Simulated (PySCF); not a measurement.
C$_{5}$H$_{8}$

```yaml
atoms:
  - { symbol: C, position_ang: [2.6827, 0.5827, 0.3790] }
  - { symbol: C, position_ang: [1.4777, 0.0867, 0.5007] }
  - { symbol: C, position_ang: [0.2720, -0.4135, 0.6124] }
  - { symbol: C, position_ang: [-0.6987, -0.5989, -0.5223] }
  - { symbol: C, position_ang: [-1.9805, 0.2046, -0.3344] }
  - { symbol: H, position_ang: [3.5472, -0.0623, 0.1871] }
  - { symbol: H, position_ang: [2.8674, 1.6589, 0.4668] }
  - { symbol: H, position_ang: [-0.0722, -0.7066, 1.6143] }
  - { symbol: H, position_ang: [-0.2089, -0.3219, -1.4686] }
  - { symbol: H, position_ang: [-0.9481, -1.6719, -0.6014] }
  - { symbol: H, position_ang: [-2.4886, -0.0661, 0.6050] }
  - { symbol: H, position_ang: [-2.6866, 0.0248, -1.1596] }
  - { symbol: H, position_ang: [-1.7677, 1.2839, -0.2965] }
```

Geometry: PBE0-D3(BJ)/def2-SVP.

Level of theory: mPW1PW91/pcSseg-2, SCF density, gas phase, non-relativistic (PySCF 2.14.0).

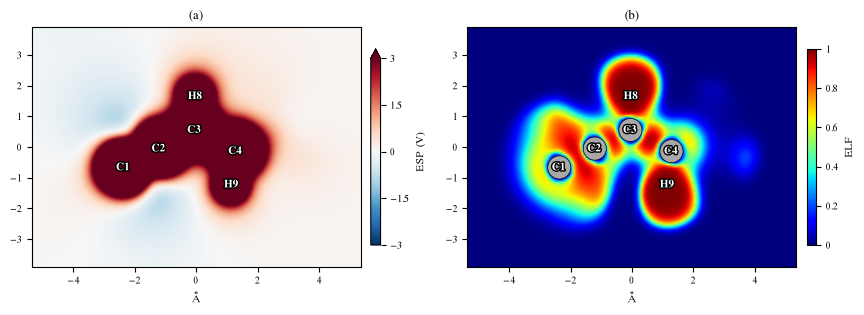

Figure 1. (a) electrostatic potential; (b) electron localisation function on the plane of atoms C4, C3 and H8. Grey discs cover the atomic cores in the ELF map.

What do the fields say about this system?

Answer.
- Atoms in the plane: C and H.
- C–C (1.31 Å): the ELF peaks at about 0.90 between the atoms (a multiple bond).
- C–H (1.10 Å): the ELF climbs to about 1 towards the hydrogen, as it does in any bond to H: a covalent bond by its length.
- C–C (1.50 Å): the ELF peaks at about 0.95 between the atoms; a covalent bond.
- In this plane, outside the dense part of the molecule, the potential is most negative (−0.8 V) near C1.

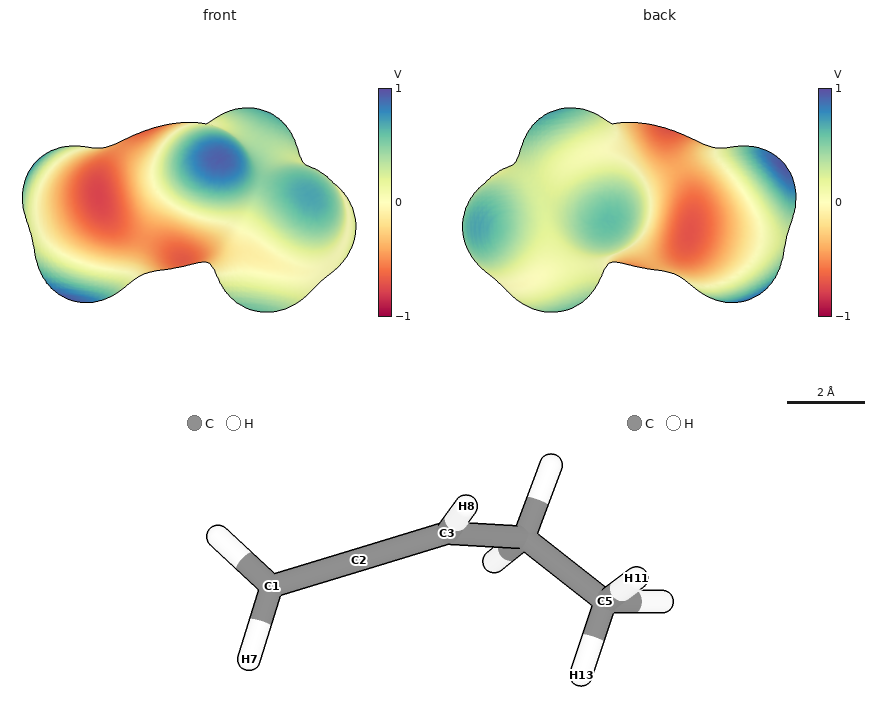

Figure 2. The molecular electrostatic potential painted on the density surface at 0.002 e/bohr³, seen from the front and from behind; the colour scale runs from red (negative) to blue (positive). The bare structure is drawn below in the same view.

Where is the surface potential most negative and most positive?

Answer. The most negative region (about −0.7 V) lies over C1 and C2, the most positive (about +0.9 V) over H6, H7 and H8.

How polar is the molecule by this calculation?

Answer. Its dipole moment is 0.50 D.

Timing: the mPW1PW91/pcSseg-2 NMR shielding run behind this (13 atoms in its input) took 40 s (wall time) on one thread of Arm Neoverse V2, with a peak memory of 1.2 GiB. The host was shared, so the time is rough.
